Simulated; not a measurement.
## Na on Ru(0001): change of the work function

Wanted: Δφ(θ) for Na/Ru(0001), starting from the fcc site.

Method: plane-wave DFT, PBE, built-in PAW.

### Step 1. The starting structure

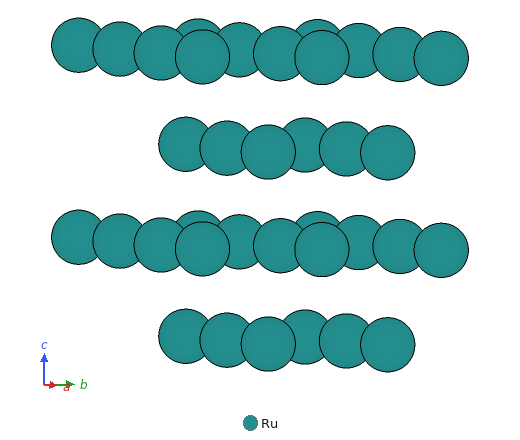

The cell as given, from the side, with the c axis up (ruthenium teal). 3×2×1 cells are drawn. Some periodic images of atoms are drawn too.

The cell holds 4 atoms: 4 Ru. Cell: a = 2.700 Å, b = 2.700 Å, c = 24.415 Å, α = 90.0°, β = 90.0°, γ = 60.0°. Vacuum lies along c.

### Step 2. The clean slab

The bare slab comes first, as the zero from which every change is counted. The two lowest layers are held at bulk places and the upper ones relax. The dipole correction removes the false field that a one-sided slab makes across the periodic vacuum, so each face gets a flat vacuum level of its own.

Contents of input.yaml:

```yaml
crystal:
  lattice:
    - [2.7, 0.0, 0.0]
    - [1.35, 2.3382685902, 0.0]
    - [0.0, 0.0, 24.4152]
  atoms:
    - { symbol: Ru, position: [0.6666666667, 0.6666666667, 0.3686228251] }
    - { symbol: Ru, position: [0.0, 0.0, 0.4562076084] }
    - { symbol: Ru, position: [0.6666666667, 0.6666666667, 0.5437923916] }
    - { symbol: Ru, position: [0.0, 0.0, 0.6313771749] }
kpoints:
  mp_grid: { grid: [12, 12, 1] }
hamiltonian:
  xc: pbe
scf:
  occupations: { method: fermi_dirac, width: 0.1 }
  convergence: { dr2_threshold: 1.0e-08 }
efield:
  axis: 3
  dipole_correction: true
  ramp_position: 0.97
  ramp_width: 0.06
relax:
  f_tol: 0.02
  max_steps: 60
  constraints: [{ sites: [0, 1] }]
output:
  write_potential: true
  write_density: true
  volumetric_format: npy
```

Command:

```
$ dft run input.yaml --threads 4 --pin off --max-ram 16384MiB --backend cpu --events-out ev --progress --plain --runs-dir out
```

Numbers of over 12 decimals in the logs are rounded to 6 here.

The log of the run:

```text
Engine: dft, aarch64-unknown-linux-gnu
Pseudopotentials: kind: paw
Pseudopotential: Ru, paw, valence charge 16, recommended cutoff 420 eV (normal), Ru.paw
Functional definition: PBE
  parameter kappa = 0.804
  parameter beta = 0.066725
  exchange = pbe_x(kappa = kappa, mu = beta*pi^2/3)
  correlation = pbe_c(beta = beta)
Crystal: 4 atoms, lattice volume = 154.141 Å³
Basis set: ecut = 420 eV, 3063 PW (Γ), exchange–correlation on 40×40×360 points (8 copies of the dense FFT grid, shifted against one another)
Bands: 39, of which v1, the nominal top of the filled ones, is band 32 counted from 1 (31 counted from 0)
Symmetry: 6 space group operations
k-points: 19 of 144 (time reversal used)
Non-local potential: Ru, projectors of the file, l = 0: 3, l = 1: 2, l = 2: 2, l = 3: 1
PAW form: soft (Blöchl's): semilocal exchange-correlation on the pseudo side does not see the compensation charge
PAW one-centre angular grid: Ru, 590 points (default); XC on 64 Gauss nodes
Initial density: superposition of atomic densities (neutral atoms: chi_scale 0, normalization atom), corrected by the library's trained network
Initial wavefunctions: pseudopotential atomic-orbital guess
Functional: x = pbe(κ = 0.804, μ = 0.219515), c = pbe(β = 0.066725)
SCF iter   1: F=—  HF=-23512.726011 eV  |F-HF|=—  |Δ(HF+E_count)|=         —  Δρ=8.02e-3  dr2=4.20e-1  ethr=1.77e-3  p=0.000 e·Å  D=2.55e-14 V/Å  ΔV_dip=-0.00 eV  dr2_dipole=4.18e-8  V_vac-E_F(+/−)=4.75/4.75 eV  ⟨swp⟩=7.4  Hψ=3258  notcnv=0
efield: sawtooth ramp at fractional position 0.9700 (set: `efield.ramp_position`, or a place that a band, a saddle search or an elastic batch's reference lends), width 0.0600; the density the first Hamiltonian is built on has a dipole p = 0.000 e·Å; the dipole correction subtracts the counter field D = 2.55e-14 V/Å, which shifts the + side's vacuum level by -0.00 eV against the − side's; the planar-averaged density in the ramp window peaks in size at 5.1e-6 e/Å³
preconditioner: auto → LDOS  [metal: Δε(μ)=0.040 eV  Ē_g=4.722 eV  σ=0.100 eV  W_gap=0.10  n_scr=18 (ndim 8)  ℏωp=16.9 eV  f_vac=0.584  D(μ)=4.50/eV (n_scr^D=16)  β→1.0]
SCF iter   2: F=—  HF=-23512.720745 eV  |F-HF|=—  |Δ(HF+E_count)|=   5.27e-3  Δρ=3.31e-3  dr2=3.80e-2  ethr=6.57e-4  p=-0.000 e·Å  D=-1.91e-5 V/Å  ΔV_dip=0.00 eV  dr2_dipole=4.73e-7  V_vac-E_F(+/−)=5.00/5.00 eV  ⟨swp⟩=1.5  Hψ=919  notcnv=0
SCF iter   3: F=—  HF=-23512.717886 eV  |F-HF|=—  |Δ(HF+E_count)|=   2.86e-3  Δρ=6.79e-4  dr2=8.55e-4  ethr=5.94e-5  p=-0.000 e·Å  D=-7.45e-6 V/Å  ΔV_dip=0.00 eV  dr2_dipole=3.12e-7  V_vac-E_F(+/−)=5.05/5.05 eV  ⟨swp⟩=2.0  Hψ=932  notcnv=0
SCF iter   4: F=—  HF=-23512.717814 eV  |F-HF|=—  |Δ(HF+E_count)|=   7.16e-5  Δρ=1.58e-4  dr2=1.09e-4  ethr=1.34e-6  p=-0.000 e·Å  D=-6.72e-6 V/Å  ΔV_dip=0.00 eV  dr2_dipole=3.71e-8  V_vac-E_F(+/−)=5.07/5.07 eV  ⟨swp⟩=2.1  Hψ=1171  notcnv=0
SCF iter   5: F=—  HF=-23512.717807 eV  |F-HF|=—  |Δ(HF+E_count)|=   7.22e-6  Δρ=5.25e-5  dr2=8.28e-6  ethr=1.71e-7  p=0.000 e·Å  D=1.09e-6 V/Å  ΔV_dip=-0.00 eV  dr2_dipole=6.52e-10  V_vac-E_F(+/−)=5.08/5.08 eV  ⟨swp⟩=2.2  Hψ=1114  notcnv=0
SCF iter   6: F=—  HF=-23512.717808 eV  |F-HF|=—  |Δ(HF+E_count)|=   7.84e-7  Δρ=2.85e-5  dr2=1.76e-6  ethr=1.29e-8  p=-0.000 e·Å  D=-2.98e-6 V/Å  ΔV_dip=0.00 eV  dr2_dipole=1.16e-11  V_vac-E_F(+/−)=5.09/5.09 eV  ⟨swp⟩=3.0  Hψ=1433  notcnv=0
SCF iter   7: F=—  HF=-23512.717807 eV  |F-HF|=—  |Δ(HF+E_count)|=   1.27e-7  Δρ=8.99e-6  dr2=2.28e-7  ethr=2.75e-9  p=0.000 e·Å  D=5.84e-8 V/Å  ΔV_dip=-0.00 eV  dr2_dipole=4.45e-11  V_vac-E_F(+/−)=5.09/5.09 eV  ⟨swp⟩=2.5  Hψ=1217  notcnv=0
SCF iter   8: F=—  HF=-23512.717808 eV  |F-HF|=—  |Δ(HF+E_count)|=   1.93e-7  Δρ=3.54e-6  dr2=2.81e-8  ethr=3.56e-10  p=-0.000 e·Å  D=-1.02e-7 V/Å  ΔV_dip=0.00 eV  dr2_dipole=1.70e-14  V_vac-E_F(+/−)=5.09/5.09 eV  ⟨swp⟩=2.8  Hψ=1346  notcnv=0
SCF iter   9: F=-23512.717808 eV  HF=-23512.717808 eV  |F-HF|=1.65e-9  |Δ(HF+E_count)|=   2.22e-8  Δρ=1.12e-6  dr2=1.93e-9  ethr=1.56e-11  p=-0.000 e·Å  D=-1.49e-7 V/Å  ΔV_dip=0.00 eV  dr2_dipole=2.06e-13  V_vac-E_F(+/−)=5.09/5.09 eV  ⟨swp⟩=10.6  Hψ=5507  notcnv=0
SCF 1 converged in 9 iterations: F = -23512.717808 eV  dr2 = 1.93e-9
  greatest PAW one-centre occupation: 0.998 electrons in one spin orbital (limit 2), on the Ru atom at site 3 (counted from 0), in its partial waves of l = 0
relax step   1: F+E_penalty+E_count = -23512.71780769 eV  Δ(F+E_penalty+E_count) = +0.000e0 eV  max|allowed force component| = 5.365e-1 eV/Å  Δτ_max = 0.0000 Å  (9 SCF iters, accepted)
Initial density: handed on by an earlier stage of this run
Initial wavefunctions: those handed on with the density
iter 1 solved again at ethr=2.79e-4 eV; its pass at ethr=3.10e-3 eV (dr2=1.79e-1 eV) is discarded
SCF iter   1: F=—  HF=-23512.732681 eV  |F-HF|=—  |Δ(HF+E_count)|=         —  Δρ=4.18e-3  dr2=1.61e-1  ethr=2.79e-4  p=-0.000 e·Å  D=-3.92e-8 V/Å  ΔV_dip=0.00 eV  dr2_dipole=5.05e-2  V_vac-E_F(+/−)=5.08/5.08 eV  ⟨swp⟩=1.4  Hψ=2246  notcnv=0
efield: sawtooth ramp at fractional position 0.9700 (set: `efield.ramp_position`, or a place that a band, a saddle search or an elastic batch's reference lends), width 0.0600; the density the first Hamiltonian is built on has a dipole p = -0.000 e·Å; the dipole correction subtracts the counter field D = -3.92e-8 V/Å, which shifts the + side's vacuum level by +0.00 eV against the − side's; the planar-averaged density in the ramp window peaks in size at 1.2e-6 e/Å³
preconditioner: auto → LDOS  [metal: Δε(μ)=0.011 eV  Ē_g=4.777 eV  σ=0.100 eV  W_gap=0.03  n_scr=18 (ndim 8)  ℏωp=16.9 eV  f_vac=0.589  D(μ)=4.80/eV (n_scr^D=18)  β→1.0]
SCF iter   2: F=—  HF=-23512.729634 eV  |F-HF|=—  |Δ(HF+E_count)|=   3.05e-3  Δρ=1.47e-3  dr2=8.73e-3  ethr=2.51e-4  p=0.001 e·Å  D=1.54e-3 V/Å  ΔV_dip=-0.04 eV  dr2_dipole=1.08e-3  V_vac-E_F(+/−)=5.04/5.07 eV  ⟨swp⟩=1.8  Hψ=865  notcnv=0
SCF iter   3: F=—  HF=-23512.729688 eV  |F-HF|=—  |Δ(HF+E_count)|=   5.40e-5  Δρ=1.46e-3  dr2=8.06e-3  ethr=1.36e-5  p=0.002 e·Å  D=1.78e-3 V/Å  ΔV_dip=-0.04 eV  dr2_dipole=1.74e-4  V_vac-E_F(+/−)=5.04/5.08 eV  ⟨swp⟩=2.9  Hψ=1565  notcnv=0
SCF iter   4: F=—  HF=-23512.727755 eV  |F-HF|=—  |Δ(HF+E_count)|=   1.93e-3  Δρ=1.69e-4  dr2=7.46e-5  ethr=1.26e-5  p=0.001 e·Å  D=1.75e-3 V/Å  ΔV_dip=-0.04 eV  dr2_dipole=2.30e-6  V_vac-E_F(+/−)=5.03/5.07 eV  ⟨swp⟩=2.4  Hψ=1137  notcnv=0
SCF iter   5: F=—  HF=-23512.727757 eV  |F-HF|=—  |Δ(HF+E_count)|=   2.03e-6  Δρ=6.38e-5  dr2=1.06e-5  ethr=1.17e-7  p=0.001 e·Å  D=1.73e-3 V/Å  ΔV_dip=-0.04 eV  dr2_dipole=2.00e-7  V_vac-E_F(+/−)=5.03/5.07 eV  ⟨swp⟩=3.2  Hψ=1576  notcnv=0
SCF iter   6: F=—  HF=-23512.727763 eV  |F-HF|=—  |Δ(HF+E_count)|=   5.90e-6  Δρ=2.64e-5  dr2=1.28e-6  ethr=1.66e-8  p=0.001 e·Å  D=1.75e-3 V/Å  ΔV_dip=-0.04 eV  dr2_dipole=6.23e-9  V_vac-E_F(+/−)=5.03/5.07 eV  ⟨swp⟩=2.3  Hψ=1096  notcnv=0
SCF iter   7: F=—  HF=-23512.727764 eV  |F-HF|=—  |Δ(HF+E_count)|=   6.93e-7  Δρ=6.73e-6  dr2=1.28e-7  ethr=2.01e-9  p=0.002 e·Å  D=1.77e-3 V/Å  ΔV_dip=-0.04 eV  dr2_dipole=1.80e-8  V_vac-E_F(+/−)=5.03/5.07 eV  ⟨swp⟩=3.2  Hψ=1481  notcnv=0
SCF iter   8: F=—  HF=-23512.727764 eV  |F-HF|=—  |Δ(HF+E_count)|=   1.54e-7  Δρ=2.57e-6  dr2=1.73e-8  ethr=2.01e-10  p=0.002 e·Å  D=1.76e-3 V/Å  ΔV_dip=-0.04 eV  dr2_dipole=5.74e-11  V_vac-E_F(+/−)=5.03/5.07 eV  ⟨swp⟩=2.6  Hψ=1265  notcnv=0
SCF iter   9: F=-23512.727764 eV  HF=-23512.727764 eV  |F-HF|=1.10e-8  |Δ(HF+E_count)|=   8.54e-8  Δρ=8.42e-7  dr2=1.45e-9  ethr=1.56e-11  p=0.002 e·Å  D=1.77e-3 V/Å  ΔV_dip=-0.04 eV  dr2_dipole=8.76e-11  V_vac-E_F(+/−)=5.03/5.07 eV  ⟨swp⟩=10.9  Hψ=5451  notcnv=0
SCF 2 converged in 9 iterations: F = -23512.727764 eV  dr2 = 1.45e-9
relax step   2: F+E_penalty+E_count = -23512.72776402 eV  Δ(F+E_penalty+E_count) = -9.956e-3 eV  max|allowed force component| = 2.640e-1 eV/Å  Δτ_max = 0.0631 Å  (9 SCF iters, accepted)
SCF iter   1: F=—  HF=-23512.732127 eV  |F-HF|=—  |Δ(HF+E_count)|=         —  Δρ=2.15e-3  dr2=4.13e-2  ethr=5.39e-4  p=0.002 e·Å  D=1.77e-3 V/Å  ΔV_dip=-0.04 eV  dr2_dipole=1.13e-2  V_vac-E_F(+/−)=5.03/5.08 eV  ⟨swp⟩=2.5  Hψ=1222  notcnv=0
efield: sawtooth ramp at fractional position 0.9700 (set: `efield.ramp_position`, or a place that a band, a saddle search or an elastic batch's reference lends), width 0.0600; the density the first Hamiltonian is built on has a dipole p = 0.002 e·Å; the dipole correction subtracts the counter field D = 1.77e-3 V/Å, which shifts the + side's vacuum level by -0.04 eV against the − side's; the planar-averaged density in the ramp window peaks in size at 1.5e-6 e/Å³
preconditioner: auto → LDOS  [metal: Δε(μ)=0.014 eV  Ē_g=4.748 eV  σ=0.100 eV  W_gap=0.03  n_scr=18 (ndim 8)  ℏωp=16.9 eV  f_vac=0.586  D(μ)=4.73/eV (n_scr^D=18)  β→1.0]
SCF iter   2: F=—  HF=-23512.731430 eV  |F-HF|=—  |Δ(HF+E_count)|=   6.97e-4  Δρ=7.28e-4  dr2=2.45e-3  ethr=6.45e-5  p=0.001 e·Å  D=1.56e-3 V/Å  ΔV_dip=-0.04 eV  dr2_dipole=5.81e-4  V_vac-E_F(+/−)=5.04/5.08 eV  ⟨swp⟩=1.3  Hψ=911  notcnv=0
SCF iter   3: F=—  HF=-23512.731343 eV  |F-HF|=—  |Δ(HF+E_count)|=   8.72e-5  Δρ=6.75e-4  dr2=1.60e-3  ethr=3.83e-6  p=0.001 e·Å  D=1.09e-3 V/Å  ΔV_dip=-0.03 eV  dr2_dipole=1.21e-4  V_vac-E_F(+/−)=5.05/5.07 eV  ⟨swp⟩=3.1  Hψ=1548  notcnv=0
SCF iter   4: F=—  HF=-23512.731020 eV  |F-HF|=—  |Δ(HF+E_count)|=   3.23e-4  Δρ=9.48e-5  dr2=2.67e-5  ethr=2.50e-6  p=0.001 e·Å  D=1.20e-3 V/Å  ΔV_dip=-0.03 eV  dr2_dipole=7.96e-8  V_vac-E_F(+/−)=5.05/5.07 eV  ⟨swp⟩=2.0  Hψ=1076  notcnv=0
SCF iter   5: F=—  HF=-23512.731020 eV  |F-HF|=—  |Δ(HF+E_count)|=   6.03e-7  Δρ=2.91e-5  dr2=1.95e-6  ethr=4.17e-8  p=0.001 e·Å  D=1.21e-3 V/Å  ΔV_dip=-0.03 eV  dr2_dipole=2.55e-7  V_vac-E_F(+/−)=5.04/5.07 eV  ⟨swp⟩=3.1  Hψ=1467  notcnv=0
SCF iter   6: F=—  HF=-23512.731025 eV  |F-HF|=—  |Δ(HF+E_count)|=   4.88e-6  Δρ=1.06e-5  dr2=2.20e-7  ethr=3.05e-9  p=0.001 e·Å  D=1.21e-3 V/Å  ΔV_dip=-0.03 eV  dr2_dipole=2.08e-9  V_vac-E_F(+/−)=5.05/5.07 eV  ⟨swp⟩=2.2  Hψ=1072  notcnv=0
SCF iter   7: F=—  HF=-23512.731026 eV  |F-HF|=—  |Δ(HF+E_count)|=   3.04e-7  Δρ=3.59e-6  dr2=4.54e-8  ethr=3.44e-10  p=0.001 e·Å  D=1.20e-3 V/Å  ΔV_dip=-0.03 eV  dr2_dipole=5.43e-9  V_vac-E_F(+/−)=5.05/5.07 eV  ⟨swp⟩=2.9  Hψ=1360  notcnv=0
SCF iter   8: F=-23512.731026 eV  HF=-23512.731026 eV  |F-HF|=2.10e-8  |Δ(HF+E_count)|=   4.07e-8  Δρ=1.12e-6  dr2=4.97e-9  ethr=1.56e-11  p=0.001 e·Å  D=1.20e-3 V/Å  ΔV_dip=-0.03 eV  dr2_dipole=1.47e-10  V_vac-E_F(+/−)=5.05/5.08 eV  ⟨swp⟩=10.9  Hψ=5658  notcnv=0
SCF 3 converged in 8 iterations: F = -23512.731026 eV  dr2 = 4.97e-9
relax step   3: F+E_penalty+E_count = -23512.73102571 eV  Δ(F+E_penalty+E_count) = -3.262e-3 eV  max|allowed force component| = 1.726e-2 eV/Å  Δτ_max = 0.0292 Å  (8 SCF iters, accepted)
NSCF: frozen V_eff on 19 k-points
the band table was solved once a step of the walk had ended and its energy, with any forces and stress, was formed, with the checks that follow a solve (3207 applications of the Hamiltonian). They found nothing against the state; the energy, forces and stress were not computed again (output.eigenvalues in the input reference)
WARN: The input density's exchange-correlation potential varies sharply where the density is thin. Do not read a vacuum level from v_tot or v_xc, or from such a field of the output density. On a cell that repeats whose density bears no net charge and no dipole along the vacuum's axis use v_es (v_loc + v_h of the components); under efield.dipole_correction with no amplitude use v_es + v_field, which holds any external [...]
SCF converged after 8 iterations
Free energy (F): -23512.731026 eV
Harris-Foulkes:  -23512.731026 eV  (|F-HF|=2.10e-8)
Internal energy: -23512.573717 eV  (E = F + TS)
E sigma→0 (E₀):  -23512.652371 eV
Entropy (-TS):   -0.157309 eV (-39.327 meV/atom)
Fermi energy:    5.070094 eV
Dipole field:    D = 0.001218 V/Å  (p = 0.001038 e·Å, saw-weighted, corrected)
Work function:   Φ+ = 5.0457 eV   Φ− = 5.0754 eV
Levels:          The Fermi level and band energies are counted from a zero that moves with the ramp; work functions are not
--- Per-component energies (eV) ---
  E_band       = -1382.396250
  E_kinetic    = 2053.424202
  E_local      = -108450.119539  (includes V_loc(G=0)·N_el)
  E_nonlocal   = 1374.134429
  E_hartree    = 52740.331170
  E_xc         = -759.224491
  E_vxc        = -952.769082  (∫ρ·V_xc dr)
  E_paw        = -13843.557206  (= ΣΔE_a)
  E_vpaw       = -887.740778  (= ΣTr[D̂ρ^β])
  E_aug_tail   = -0.000773  (compensation charges beyond the density's cutoff)
  E_efield     = 0.000001  (sawtooth field / dipole correction)
  E_vefield    = 0.000284  (∫n·V_field dr)
  E_ewald      = 43372.438490
  E_smearing   = -0.157309  (= −TS)
  E_closure    = -0.000000  (closes the sum)
  Σ components = -23512.731026   (vs F -23512.731026, Δ=0.00e0)
--- Forces (eV/Å), atoms counted from 1 ---
  atom   1  Ru     0.00000000    -0.00000000     0.47191100
  atom   2  Ru    -0.00000000     0.00000000    -0.45864794
  atom   3  Ru    -0.00000000    -0.00000000    -0.01725956
  atom   4  Ru    -0.00000000    -0.00000000     0.00398370
  max |Σ_I F_I| component: 1.28e-5 eV/Å
--- Band table (eV; the first three rows and the last of 19) ---
  k-point 0: bands = [... 28 lower, 3.1032, 3.1032, 3.3035, 4.2564, 4.2564, 5.1708, 5.2356, 5.2356, ... 3 higher]
  k-point 1: bands = [... 28 lower, 3.1352, 3.2707, 3.3655, 4.0857, 4.2001, 4.6895, 4.9614, 5.1771, ... 3 higher]
  k-point 2: bands = [... 28 lower, 3.2004, 3.4733, 3.6256, 3.7607, 4.0789, 4.3168, 4.8058, 5.0858, ... 3 higher]
  k-point 18: bands = [... 28 lower, 3.0217, 3.8651, 4.4540, 5.7029, 5.7380, 5.7613, 6.1990, 6.2368, ... 3 higher]
--- Relaxed structure (3 steps of the walk, 3 accepted, 0 SCFs on fresh bases) ---
  F+E_penalty+E_count = -23512.73102571 eV   max|allowed force component| = 1.726e-2 eV/Å
  atoms:
    - { symbol: Ru, position: [0.666667, 0.666667, 0.3686228251] }
    - { symbol: Ru, position: [0.0, 0.0, 0.456208] }
    - { symbol: Ru, position: [0.666667, 0.666667, 0.544587] }
    - { symbol: Ru, position: [-1.39364845673726e-18, 0, 0.629989] }
```

Elapsed: 11 s, on 4 threads of Arm Neoverse V1, shared host; peak memory 0.46 GiB.

The steps of the relaxation:

| step | energy less that of the first step (eV) | largest force component (eV/Å) |
| --- | --- | --- |
| 1 | 0.0000 | 0.5365 |
| 2 | -0.0100 | 0.2640 |
| 3 | -0.0132 | 0.0173 |

The run keeps the 6 symmetry operations that it works with, so distortions that break them were not tested.

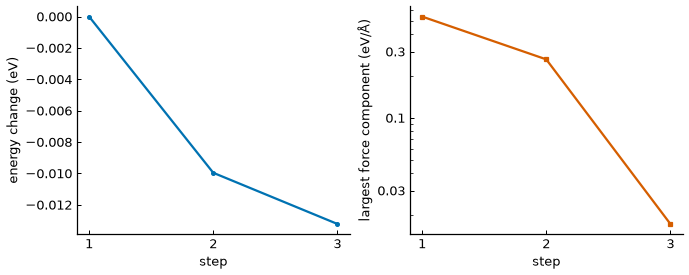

Energy and largest force along the relaxation.

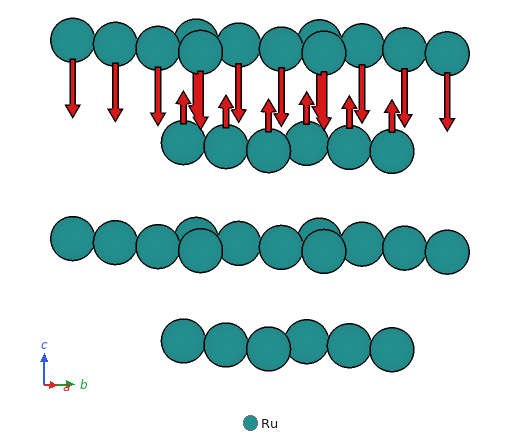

Displacements in the relaxation, exaggerated; the longest in the cell stands for 0.03 Å. 3×2×1 cells are drawn. Some periodic images of atoms are drawn too.

The atoms that moved most (Å):

| atom | dx | dy | dz | length |
| --- | --- | --- | --- | --- |
| Ru4 | 0.000 | 0.000 | -0.034 | 0.034 |
| Ru3 | 0.000 | 0.000 | 0.019 | 0.019 |

Final coordinates:

```xyz
4
Lattice="2.7000 0.0000 0.0000 1.3500 2.3383 0.0000 0.0000 0.0000 24.4152" Properties=species:S:1:pos:R:3
Ru    2.7000    1.5588    9.0000
Ru    0.0000    0.0000   11.1384
Ru    2.7000    1.5588   13.2962
Ru    0.0000    0.0000   15.3813
```

Numbers from this step:

| Quantity | Value |
| --- | --- |
| energy at zero smearing | -23512.6524 eV |
| work function, upper face | 5.046 eV |
| work function, lower face | 5.075 eV |
| dipole along the normal | 0.001038 e·Å |
| step between the vacuum levels | -0.02975 eV |

Running mean over 2.138 Å of the planar mean; the ramp of the sawtooth is left out. Table of electron's electrostatic potential energy less the Fermi level by z:

| z (Å) | electron's electrostatic potential energy less the Fermi level (eV) |
| --- | --- |
| 3 | 5.08 |
| 4 | 5.07 |
| 5 | 5.07 |
| 6 | 4.98 |
| 7 | 3.94 |
| 8 | -6.27 |
| 9 | -14.2 |
| 10 | -14.6 |
| 11 | -14.8 |
| 12 | -14.6 |
| 13 | -14.9 |
| 14 | -15.4 |
| 15 | -14.8 |
| 16 | -11.4 |
| 17 | 1.85 |
| 18 | 4.81 |
| 19 | 5.03 |
| 20 | 5.04 |
| 21 | 5.05 |

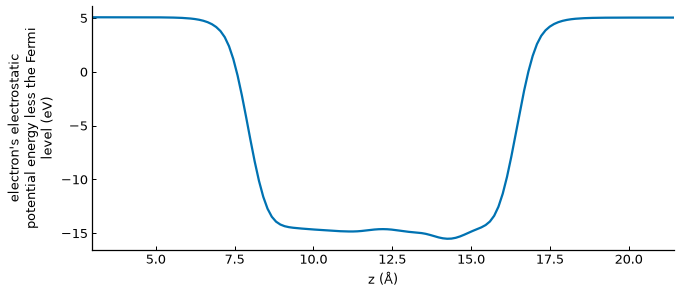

Electron's electrostatic potential energy less the Fermi level, plotted against z.

The relaxation took 3 steps and lowered the energy by 0.013 eV; the largest force on the free atoms ends at 0.017 eV/Å.

The work function of the upper face is 5.05 eV.

(Part 1 of 3 ends here.)

[Logs are printed without paths, hosts, clocks, repeated set-up lines and the standing remarks that a program may print on its own settings, such as how far it seeks lower states.]

[Hosts, paths, dates, database ids (printed as entryN), source tags and the programs' standing remarks are cut or masked in the printed files.]

[Maps of the electrostatic potential energy from the program leave out the sawtooth potential of an applied field or a dipole correction, so their vacuum need not be flat; planar profiles and work functions include it.]
